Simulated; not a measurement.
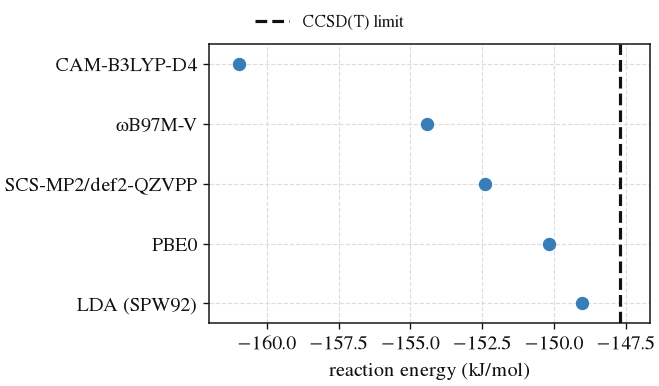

Electronic reaction energy of C₂H₇B (CBC) + HF (F) → CH₄BF (CBF) + CH₄ (C) (SMILES in brackets) at several levels (functionals in def2-TZVPP unless a basis is named), isolated molecules at PBE0-D4 triple-zeta geometries, minima by their frequencies, no zero-point or thermal terms. The line is frozen-core CCSD(T) at the basis limit (MP2 extrapolated from triple and quadruple zeta, plus CCSD(T) less MP2 in a smaller set). No dispersion term is added to PBE0. The distance of SCS-MP2/def2-QZVPP to the limit includes basis error. The limit lies 4.7 kJ/mol from CCSD(T)/def2-TZVPP, so the line itself is uncertain by a part of that.

### Which level comes closest to the line (CCSD(T) limit), and which misses most?

Closest LDA (SPW92) (−149.0 kJ/mol), against −147.7 kJ/mol; farthest CAM-B3LYP-D4 (−161.0 kJ/mol).

### What range do the values span, the line included?

From −161.0 kJ/mol (CAM-B3LYP-D4) to −147.7 kJ/mol (CCSD(T) limit).
